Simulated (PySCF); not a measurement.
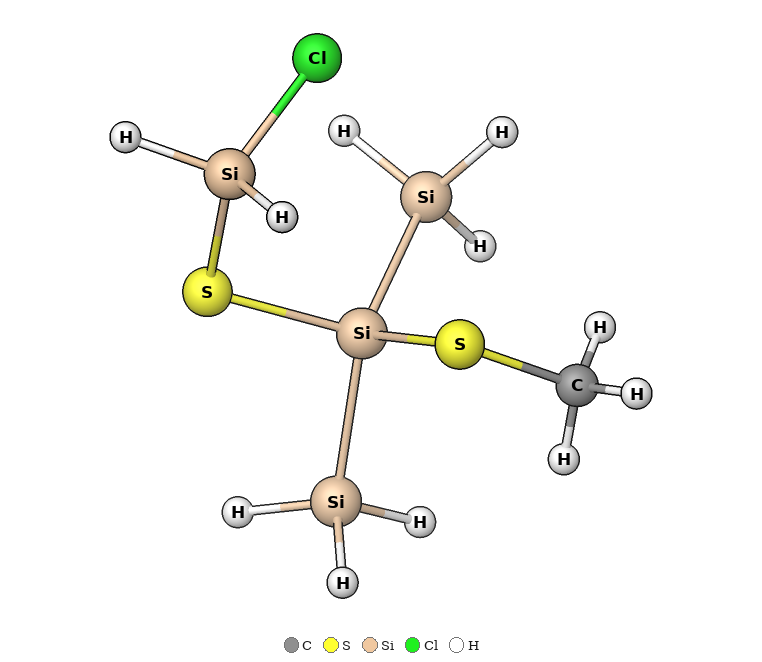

The computed structure is the end point of a GFN2-xTB optimisation. No frequency run is at hand to confirm it as a minimum. Method: PBE0/pcSseg-1, gas phase (PySCF 2.14.0).

What does the calculation give?

The species is CH11ClS2Si4 (`CS[Si]([SiH3])([SiH3])S[SiH2]Cl`).
- dipole moment: 1.70 D
- HOMO energy (Kohn–Sham orbital): −6.84 eV
- LUMO energy (Kohn–Sham orbital): −1.37 eV
- HOMO–LUMO gap: 5.47 eV

The geometry is semi-empirical. Around Si such bond lengths and angles can be off by a tenth of an ångström or more and by several degrees, and values that hang on the shape move with them.

Time and hardware: the PBE0/pcSseg-1 NMR shielding run behind this (19 atoms in its input) took 1.9 min on one thread of Arm Neoverse N1, with a peak memory of 1.1 GiB. The host was shared with other jobs, which can slow a run.
